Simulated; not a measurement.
Si$_{3}$H$_{7}$F: molecular dynamics (part 1 of 3)

Si$_{3}$H$_{7}$F, computed with RKS PBE/STO-3G.

It belongs to a series of runs on one base structure; here: dynamics from the start.

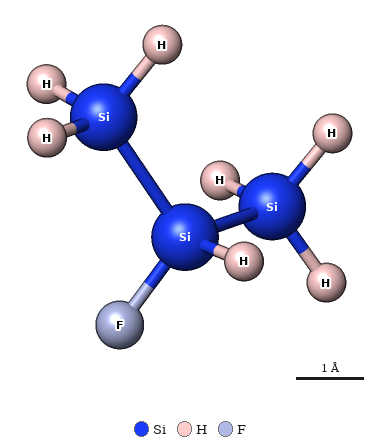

**Figure 1.** The starting structure (ball-and-stick view, seen at a tilt).

## The input
```yaml
crystal:
  periodic: [false, false, false]
  atoms:
    - { symbol: Si, position_ang: [-0.051867, -0.091302, -0.214323] }
    - { symbol: H, position_ang: [-0.207237, -0.348296, 1.224408] }
    - { symbol: Si, position_ang: [2.179647, -0.009835, -0.662509] }
    - { symbol: H, position_ang: [2.849453, -1.256148, -0.318969] }
    - { symbol: H, position_ang: [2.444478, 0.257612, -2.068736] }
    - { symbol: H, position_ang: [2.80874, 1.053631, 0.108205] }
    - { symbol: Si, position_ang: [-1.099642, 1.87712, -0.677729] }
    - { symbol: H, position_ang: [-2.528603, 1.809396, -0.406648] }
    - { symbol: H, position_ang: [-0.54719, 2.945613, 0.143157] }
    - { symbol: H, position_ang: [-0.935302, 2.269271, -2.069974] }
    - { symbol: F, position_ang: [-0.780378, -1.364462, -1.014582] }
basis:
  gaussian: { orbitals: STO-3G }
hamiltonian:
  xc: pbe
md:
  timestep: 0.5
  n_steps: 166
  ensemble: nve
  temperature: 700.0
  initial_velocities: maxwell_boltzmann
  seed: 348351
```

Hardware: 1 thread of Arm Neoverse V2, 24 GiB of memory available, shared host.

Launch command:
```bash
dft run input.yaml --threads 1 --pin off --max-ram 2048MiB --backend cpu --events-out ev --progress --plain --runs-dir out
```

## What the program printed
```
Engine: dft, aarch64-unknown-linux-gnu
Functional definition: PBE
  parameter kappa = 0.804
  parameter beta = 0.06672455060314922
  exchange = pbe_x(kappa = kappa, mu = beta*pi^2/3)
  correlation = pbe_c(beta = beta)
504 factors; integrals over basis functions are off by at most 1.0e-5 eV
mean field evaluation 1: about -26132.3573 eV, gradient 2.7e1 eV
mean field evaluation 2: about -26128.1552 eV, gradient 4.7e1 eV
mean field evaluation 4: about -26134.8824 eV, gradient 2.2e0 eV
mean field evaluation 8: about -26134.8455 eV, gradient 6.2e-2 eV
mean field -26134.84546965 eV, -960.4378561753 hartree, gradient 2.9e-5 eV, S^2 0.000000; 0 other end points of the search recorded, 0 dependent functions left out
the calculation of the forces begins
reference -26134.84549237 eV, -960.4378570100 hartree; 29, 29 occupied and 10, 10 virtual orbitals, 504 factors
md step     0: t =     0.00 fs  T =   700.0 K  F+E_penalty+E_count = -26134.84546965 eV  E_kin = 0.814338 eV  conserved = -26134.03113166 eV  (21 SCF iters)
these checks for a lower state are left out or cut short: starts, cluster_reference, orbital_swaps, neighbouring_geometries, increment
504 factors; integrals over basis functions are off by at most 1.1e-5 eV
mean field evaluation 16: about -26134.8859 eV, gradient 1.7e-3 eV
mean field -26134.82922410 eV, -960.4372591622 hartree, gradient 5.2e-5 eV, S^2 0.000000; 0 other end points of the search recorded, 0 dependent functions left out
the calculation of the forces begins
reference -26134.82924686 eV, -960.4372599985 hartree; 29, 29 occupied and 10, 10 virtual orbitals, 504 factors
md step     1: t =     0.50 fs  T =   686.3 K  F+E_penalty+E_count = -26134.82922410 eV  E_kin = 0.798378 eV  conserved = -26134.03084560 eV  (21 SCF iters)
[... from here on the SCF iterations and repeated set-up lines of each step are left out, up to the last step ...]
md step     2: t =     1.00 fs  T =   648.1 K  F+E_penalty+E_count = -26134.78424044 eV  E_kin = 0.753984 eV  conserved = -26134.03025647 eV  (21 SCF iters)
md step     3: t =     1.50 fs  T =   593.1 K  F+E_penalty+E_count = -26134.71946700 eV  E_kin = 0.689944 eV  conserved = -26134.02952288 eV  (21 SCF iters)
md step     4: t =     2.00 fs  T =   530.8 K  F+E_penalty+E_count = -26134.64626078 eV  E_kin = 0.617457 eV  conserved = -26134.02880363 eV  (21 SCF iters)
md step     5: t =     2.50 fs  T =   470.8 K  F+E_penalty+E_count = -26134.57589543 eV  E_kin = 0.547670 eV  conserved = -26134.02822580 eV  (21 SCF iters)
md step     6: t =     3.00 fs  T =   420.9 K  F+E_penalty+E_count = -26134.51751145 eV  E_kin = 0.489640 eV  conserved = -26134.02787188 eV  (21 SCF iters)
md step     7: t =     3.50 fs  T =   386.0 K  F+E_penalty+E_count = -26134.47677529 eV  E_kin = 0.449003 eV  conserved = -26134.02777246 eV  (22 SCF iters)
md step     8: t =     4.00 fs  T =   367.4 K  F+E_penalty+E_count = -26134.45534095 eV  E_kin = 0.427426 eV  conserved = -26134.02791487 eV  (21 SCF iters)
md step     9: t =     4.50 fs  T =   363.4 K  F+E_penalty+E_count = -26134.45101834 eV  E_kin = 0.422764 eV  conserved = -26134.02825406 eV  (22 SCF iters)
md step    10: t =     5.00 fs  T =   369.4 K  F+E_penalty+E_count = -26134.45847239 eV  E_kin = 0.429747 eV  conserved = -26134.02872518 eV  (22 SCF iters)
md step    11: t =     5.50 fs  T =   379.1 K  F+E_penalty+E_count = -26134.47027025 eV  E_kin = 0.441020 eV  conserved = -26134.02924994 eV  (21 SCF iters)
md step    12: t =     6.00 fs  T =   385.5 K  F+E_penalty+E_count = -26134.47816986 eV  E_kin = 0.448431 eV  conserved = -26134.02973915 eV  (22 SCF iters)
md step    13: t =     6.50 fs  T =   382.1 K  F+E_penalty+E_count = -26134.47460267 eV  E_kin = 0.444513 eV  conserved = -26134.03009016 eV  (22 SCF iters)
md step    14: t =     7.00 fs  T =   364.6 K  F+E_penalty+E_count = -26134.45431473 eV  E_kin = 0.424114 eV  conserved = -26134.03020057 eV  (22 SCF iters)
md step    15: t =     7.50 fs  T =   331.8 K  F+E_penalty+E_count = -26134.41596869 eV  E_kin = 0.385979 eV  conserved = -26134.02998922 eV  (22 SCF iters)
md step    16: t =     8.00 fs  T =   287.0 K  F+E_penalty+E_count = -26134.36331335 eV  E_kin = 0.333872 eV  conserved = -26134.02944162 eV  (22 SCF iters)
md step    17: t =     8.50 fs  T =   237.8 K  F+E_penalty+E_count = -26134.30529059 eV  E_kin = 0.276643 eV  conserved = -26134.02864775 eV  (21 SCF iters)
md step    18: t =     9.00 fs  T =   194.9 K  F+E_penalty+E_count = -26134.25451571 eV  E_kin = 0.226701 eV  conserved = -26134.02781423 eV  (21 SCF iters)
md step    19: t =     9.50 fs  T =   169.2 K  F+E_penalty+E_count = -26134.22402979 eV  E_kin = 0.196815 eV  conserved = -26134.02721441 eV  (23 SCF iters)
md step    20: t =    10.00 fs  T =   168.5 K  F+E_penalty+E_count = -26134.22311537 eV  E_kin = 0.196034 eV  conserved = -26134.02708102 eV  (19 SCF iters)
md step    21: t =    10.50 fs  T =   194.5 K  F+E_penalty+E_count = -26134.25378303 eV  E_kin = 0.226288 eV  conserved = -26134.02749485 eV  (20 SCF iters)
md step    22: t =    11.00 fs  T =   241.8 K  F+E_penalty+E_count = -26134.30959120 eV  E_kin = 0.281257 eV  conserved = -26134.02833422 eV  (19 SCF iters)
md step    23: t =    11.50 fs  T =   299.3 K  F+E_penalty+E_count = -26134.37750464 eV  E_kin = 0.348176 eV  conserved = -26134.02932908 eV  (22 SCF iters)
md step    24: t =    12.00 fs  T =   354.0 K  F+E_penalty+E_count = -26134.44200883 eV  E_kin = 0.411830 eV  conserved = -26134.03017914 eV  (21 SCF iters)
md step    25: t =    12.50 fs  T =   394.6 K  F+E_penalty+E_count = -26134.48971821 eV  E_kin = 0.459051 eV  conserved = -26134.03066726 eV  (22 SCF iters)
md step    26: t =    13.00 fs  T =   414.4 K  F+E_penalty+E_count = -26134.51276700 eV  E_kin = 0.482051 eV  conserved = -26134.03071581 eV  (21 SCF iters)
md step    27: t =    13.50 fs  T =   412.4 K  F+E_penalty+E_count = -26134.51010190 eV  E_kin = 0.479724 eV  conserved = -26134.03037763 eV  (22 SCF iters)
md step    28: t =    14.00 fs  T =   392.8 K  F+E_penalty+E_count = -26134.48675058 eV  E_kin = 0.456959 eV  conserved = -26134.02979178 eV  (22 SCF iters)
md step    29: t =    14.50 fs  T =   363.3 K  F+E_penalty+E_count = -26134.45172239 eV  E_kin = 0.422596 eV  conserved = -26134.02912649 eV  (21 SCF iters)
md step    30: t =    15.00 fs  T =   332.5 K  F+E_penalty+E_count = -26134.41538710 eV  E_kin = 0.386851 eV  conserved = -26134.02853650 eV  (21 SCF iters)
md step    31: t =    15.50 fs  T =   308.5 K  F+E_penalty+E_count = -26134.38705094 eV  E_kin = 0.358924 eV  conserved = -26134.02812708 eV  (22 SCF iters)
md step    32: t =    16.00 fs  T =   296.8 K  F+E_penalty+E_count = -26134.37324043 eV  E_kin = 0.345292 eV  conserved = -26134.02794820 eV  (21 SCF iters)
md step    33: t =    16.50 fs  T =   299.9 K  F+E_penalty+E_count = -26134.37686484 eV  E_kin = 0.348867 eV  conserved = -26134.02799735 eV  (18 SCF iters)
md step    34: t =    17.00 fs  T =   317.1 K  F+E_penalty+E_count = -26134.39719112 eV  E_kin = 0.368951 eV  conserved = -26134.02824010 eV  (19 SCF iters)
md step    35: t =    17.50 fs  T =   345.3 K  F+E_penalty+E_count = -26134.43036831 eV  E_kin = 0.401744 eV  conserved = -26134.02862400 eV  (21 SCF iters)
md step    36: t =    18.00 fs  T =   379.2 K  F+E_penalty+E_count = -26134.47025123 eV  E_kin = 0.441159 eV  conserved = -26134.02909235 eV  (22 SCF iters)
md step    37: t =    18.50 fs  T =   412.4 K  F+E_penalty+E_count = -26134.50934920 eV  E_kin = 0.479766 eV  conserved = -26134.02958330 eV  (21 SCF iters)
md step    38: t =    19.00 fs  T =   438.3 K  F+E_penalty+E_count = -26134.53987962 eV  E_kin = 0.509855 eV  conserved = -26134.03002450 eV  (21 SCF iters)
md step    39: t =    19.50 fs  T =   451.0 K  F+E_penalty+E_count = -26134.55497475 eV  E_kin = 0.524646 eV  conserved = -26134.03032857 eV  (22 SCF iters)
md step    40: t =    20.00 fs  T =   446.7 K  F+E_penalty+E_count = -26134.55006466 eV  E_kin = 0.519659 eV  conserved = -26134.03040594 eV  (21 SCF iters)
md step    41: t =    20.50 fs  T =   424.7 K  F+E_penalty+E_count = -26134.52427184 eV  E_kin = 0.494087 eV  conserved = -26134.03018491 eV  (23 SCF iters)
md step    42: t =    21.00 fs  T =   388.4 K  F+E_penalty+E_count = -26134.48144497 eV  E_kin = 0.451790 eV  conserved = -26134.02965491 eV  (22 SCF iters)
md step    43: t =    21.50 fs  T =   345.0 K  F+E_penalty+E_count = -26134.43023124 eV  E_kin = 0.401333 eV  conserved = -26134.02889818 eV  (22 SCF iters)
md step    44: t =    22.00 fs  T =   304.8 K  F+E_penalty+E_count = -26134.38267445 eV  E_kin = 0.354571 eV  conserved = -26134.02810334 eV  (21 SCF iters)
md step    45: t =    22.50 fs  T =   278.3 K  F+E_penalty+E_count = -26134.35124055 eV  E_kin = 0.323723 eV  conserved = -26134.02751732 eV  (21 SCF iters)
md step    46: t =    23.00 fs  T =   273.1 K  F+E_penalty+E_count = -26134.34501029 eV  E_kin = 0.317657 eV  conserved = -26134.02735293 eV  (22 SCF iters)
md step    47: t =    23.50 fs  T =   291.2 K  F+E_penalty+E_count = -26134.36648221 eV  E_kin = 0.338802 eV  conserved = -26134.02768010 eV  (21 SCF iters)
md step    48: t =    24.00 fs  T =   328.5 K  F+E_penalty+E_count = -26134.41052118 eV  E_kin = 0.382135 eV  conserved = -26134.02838585 eV  (21 SCF iters)
md step    49: t =    24.50 fs  T =   375.5 K  F+E_penalty+E_count = -26134.46606949 eV  E_kin = 0.436846 eV  conserved = -26134.02922379 eV  (21 SCF iters)
md step    50: t =    25.00 fs  T =   421.2 K  F+E_penalty+E_count = -26134.51989963 eV  E_kin = 0.489977 eV  conserved = -26134.02992266 eV  (21 SCF iters)
md step    51: t =    25.50 fs  T =   456.0 K  F+E_penalty+E_count = -26134.56077442 eV  E_kin = 0.530480 eV  conserved = -26134.03029409 eV  (21 SCF iters)
md step    52: t =    26.00 fs  T =   474.6 K  F+E_penalty+E_count = -26134.58240649 eV  E_kin = 0.552123 eV  conserved = -26134.03028344 eV  (21 SCF iters)
md step    53: t =    26.50 fs  T =   476.6 K  F+E_penalty+E_count = -26134.58440652 eV  E_kin = 0.554447 eV  conserved = -26134.02995986 eV  (21 SCF iters)
md step    54: t =    27.00 fs  T =   465.8 K  F+E_penalty+E_count = -26134.57133275 eV  E_kin = 0.541869 eV  conserved = -26134.02946407 eV  (21 SCF iters)
md step    55: t =    27.50 fs  T =   448.4 K  F+E_penalty+E_count = -26134.55057939 eV  E_kin = 0.521627 eV  conserved = -26134.02895211 eV  (21 SCF iters)
md step    56: t =    28.00 fs  T =   431.0 K  F+E_penalty+E_count = -26134.52999282 eV  E_kin = 0.501448 eV  conserved = -26134.02854518 eV  (21 SCF iters)
md step    57: t =    28.50 fs  T =   419.2 K  F+E_penalty+E_count = -26134.51595597 eV  E_kin = 0.487645 eV  conserved = -26134.02831055 eV  (21 SCF iters)
md step    58: t =    29.00 fs  T =   416.1 K  F+E_penalty+E_count = -26134.51229445 eV  E_kin = 0.484034 eV  conserved = -26134.02825995 eV  (21 SCF iters)
md step    59: t =    29.50 fs  T =   422.6 K  F+E_penalty+E_count = -26134.52000667 eV  E_kin = 0.491637 eV  conserved = -26134.02836947 eV  (22 SCF iters)
md step    60: t =    30.00 fs  T =   437.5 K  F+E_penalty+E_count = -26134.53755672 eV  E_kin = 0.508954 eV  conserved = -26134.02860310 eV  (21 SCF iters)
md step    61: t =    30.50 fs  T =   457.7 K  F+E_penalty+E_count = -26134.56141532 eV  E_kin = 0.532493 eV  conserved = -26134.02892235 eV  (21 SCF iters)
md step    62: t =    31.00 fs  T =   479.1 K  F+E_penalty+E_count = -26134.58666455 eV  E_kin = 0.557374 eV  conserved = -26134.02929051 eV  (22 SCF iters)
md step    63: t =    31.50 fs  T =   496.8 K  F+E_penalty+E_count = -26134.60762615 eV  E_kin = 0.577962 eV  conserved = -26134.02966435 eV  (22 SCF iters)
md step    64: t =    32.00 fs  T =   506.0 K  F+E_penalty+E_count = -26134.61860535 eV  E_kin = 0.588621 eV  conserved = -26134.02998483 eV  (21 SCF iters)
md step    65: t =    32.50 fs  T =   502.6 K  F+E_penalty+E_count = -26134.61485206 eV  E_kin = 0.584674 eV  conserved = -26134.03017796 eV  (21 SCF iters)
md step    66: t =    33.00 fs  T =   484.4 K  F+E_penalty+E_count = -26134.59372809 eV  E_kin = 0.563561 eV  conserved = -26134.03016735 eV  (21 SCF iters)
md step    67: t =    33.50 fs  T =   452.1 K  F+E_penalty+E_count = -26134.55587099 eV  E_kin = 0.525970 eV  conserved = -26134.02990052 eV  (21 SCF iters)
md step    68: t =    34.00 fs  T =   409.6 K  F+E_penalty+E_count = -26134.50592242 eV  E_kin = 0.476535 eV  conserved = -26134.02938729 eV  (21 SCF iters)
md step    69: t =    34.50 fs  T =   364.1 K  F+E_penalty+E_count = -26134.45226244 eV  E_kin = 0.423533 eV  conserved = -26134.02872939 eV  (21 SCF iters)
md step    70: t =    35.00 fs  T =   324.3 K  F+E_penalty+E_count = -26134.40534719 eV  E_kin = 0.377232 eV  conserved = -26134.02811512 eV  (21 SCF iters)
md step    71: t =    35.50 fs  T =   298.3 K  F+E_penalty+E_count = -26134.37477761 eV  E_kin = 0.347016 eV  conserved = -26134.02776118 eV  (21 SCF iters)
md step    72: t =    36.00 fs  T =   290.7 K  F+E_penalty+E_count = -26134.36599332 eV  E_kin = 0.338172 eV  conserved = -26134.02782093 eV  (21 SCF iters)
md step    73: t =    36.50 fs  T =   300.6 K  F+E_penalty+E_count = -26134.37800100 eV  E_kin = 0.349705 eV  conserved = -26134.02829607 eV  (21 SCF iters)
md step    74: t =    37.00 fs  T =   321.8 K  F+E_penalty+E_count = -26134.40337424 eV  E_kin = 0.374347 eV  conserved = -26134.02902686 eV  (21 SCF iters)
md step    75: t =    37.50 fs  T =   344.7 K  F+E_penalty+E_count = -26134.43071847 eV  E_kin = 0.400964 eV  conserved = -26134.02975434 eV  (21 SCF iters)
md step    76: t =    38.00 fs  T =   359.6 K  F+E_penalty+E_count = -26134.44861968 eV  E_kin = 0.418385 eV  conserved = -26134.03023514 eV  (21 SCF iters)
md step    77: t =    38.50 fs  T =   360.2 K  F+E_penalty+E_count = -26134.44940928 eV  E_kin = 0.419079 eV  conserved = -26134.03033056 eV  (21 SCF iters)
md step    78: t =    39.00 fs  T =   345.0 K  F+E_penalty+E_count = -26134.43134496 eV  E_kin = 0.401302 eV  conserved = -26134.03004282 eV  (21 SCF iters)
md step    79: t =    39.50 fs  T =   317.3 K  F+E_penalty+E_count = -26134.39862422 eV  E_kin = 0.369126 eV  conserved = -26134.02949785 eV  (21 SCF iters)
md step    80: t =    40.00 fs  T =   284.2 K  F+E_penalty+E_count = -26134.35952225 eV  E_kin = 0.330643 eV  conserved = -26134.02887946 eV  (21 SCF iters)
md step    81: t =    40.50 fs  T =   253.8 K  F+E_penalty+E_count = -26134.32357696 eV  E_kin = 0.295217 eV  conserved = -26134.02836008 eV  (21 SCF iters)
md step    82: t =    41.00 fs  T =   232.8 K  F+E_penalty+E_count = -26134.29889417 eV  E_kin = 0.270844 eV  conserved = -26134.02805028 eV  (22 SCF iters)
md step    83: t =    41.50 fs  T =   225.6 K  F+E_penalty+E_count = -26134.29039828 eV  E_kin = 0.262423 eV  conserved = -26134.02797511 eV  (22 SCF iters)
md step    84: t =    42.00 fs  T =   233.2 K  F+E_penalty+E_count = -26134.29934962 eV  E_kin = 0.271253 eV  conserved = -26134.02809615 eV  (23 SCF iters)
md step    85: t =    42.50 fs  T =   254.0 K  F+E_penalty+E_count = -26134.32386869 eV  E_kin = 0.295522 eV  conserved = -26134.02834702 eV  (21 SCF iters)
md step    86: t =    43.00 fs  T =   284.8 K  F+E_penalty+E_count = -26134.35993244 eV  E_kin = 0.331267 eV  conserved = -26134.02866576 eV  (21 SCF iters)
md step    87: t =    43.50 fs  T =   320.9 K  F+E_penalty+E_count = -26134.40234895 eV  E_kin = 0.373340 eV  conserved = -26134.02900938 eV  (21 SCF iters)
md step    88: t =    44.00 fs  T =   357.7 K  F+E_penalty+E_count = -26134.44548387 eV  E_kin = 0.416134 eV  conserved = -26134.02935002 eV  (21 SCF iters)
md step    89: t =    44.50 fs  T =   390.4 K  F+E_penalty+E_count = -26134.48378436 eV  E_kin = 0.454126 eV  conserved = -26134.02965848 eV  (21 SCF iters)
md step    90: t =    45.00 fs  T =   414.7 K  F+E_penalty+E_count = -26134.51229558 eV  E_kin = 0.482401 eV  conserved = -26134.02989428 eV  (21 SCF iters)
md step    91: t =    45.50 fs  T =   427.5 K  F+E_penalty+E_count = -26134.52732200 eV  E_kin = 0.497317 eV  conserved = -26134.03000510 eV  (22 SCF iters)
md step    92: t =    46.00 fs  T =   427.5 K  F+E_penalty+E_count = -26134.52723749 eV  E_kin = 0.497298 eV  conserved = -26134.02993931 eV  (21 SCF iters)
md step    93: t =    46.50 fs  T =   415.7 K  F+E_penalty+E_count = -26134.51323932 eV  E_kin = 0.483566 eV  conserved = -26134.02967300 eV  (21 SCF iters)
md step    94: t =    47.00 fs  T =   395.8 K  F+E_penalty+E_count = -26134.48965309 eV  E_kin = 0.460417 eV  conserved = -26134.02923616 eV  (21 SCF iters)
md step    95: t =    47.50 fs  T =   373.6 K  F+E_penalty+E_count = -26134.46337915 eV  E_kin = 0.434648 eV  conserved = -26134.02873129 eV  (22 SCF iters)
md step    96: t =    48.00 fs  T =   355.8 K  F+E_penalty+E_count = -26134.44226868 eV  E_kin = 0.413953 eV  conserved = -26134.02831588 eV  (21 SCF iters)
```

Time and hardware: the PBE/STO-3G dynamics run behind this (11 atoms in its input) needed 4.9 min of wall time on one thread of Arm Neoverse V2. The machine was shared, and the program was a development build.
